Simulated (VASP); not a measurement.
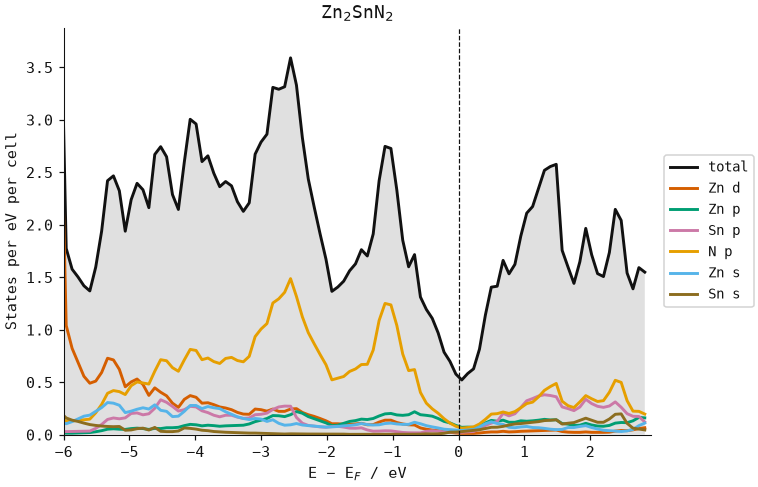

Density of states. Energies are counted from the Fermi level. The partial curves are projected inside the PAW spheres; the rest of the total lies in parts that aren't drawn and between the spheres.

System: Zn2SnN2, space group Pmmm (No. 47), 5 atoms in the cell; a = 3.16 Å, b = 5.24 Å, c = 5.81 Å, α = 90.00°, β = 90.00°, γ = 90.00°.

Method: PBE, VASP PAW PBE potentials, release 64 (Zn, Sn_d, N), no spin polarisation, no spin-orbit coupling, 10×6×6 k mesh in the self-consistent step, 520 eV cutoff, Gaussian smearing of 0.1 eV (VASP).

Question: What is the density of states at the Fermi level?

Answer: It is a metal. The density of states at the Fermi level is about 0.63 per eV and cell (mean within 0.25 eV), or 0.13 per atom.

Question: What carries the states at the Fermi level?

Answer: By projected weight, the states within 0.3 eV of the Fermi level are N p (28 %), Zn p (28 %) and Zn s (14 %).

The density of states was taken on a 15×9×9 mesh with the tetrahedron method. A semilocal functional can make such a compound a metal by letting its bands overlap. The cell was built by a generator and needn't be a form met in nature.

The VASP run behind this (5 atoms in its input) took 67 s of wall time on 4 MPI ranks of Intel Xeon 6975P-C (Granite Rapids). Command: `mpirun -np 4 vasp_std > vasp.out`. The host was shared with other jobs, which can slow a run.
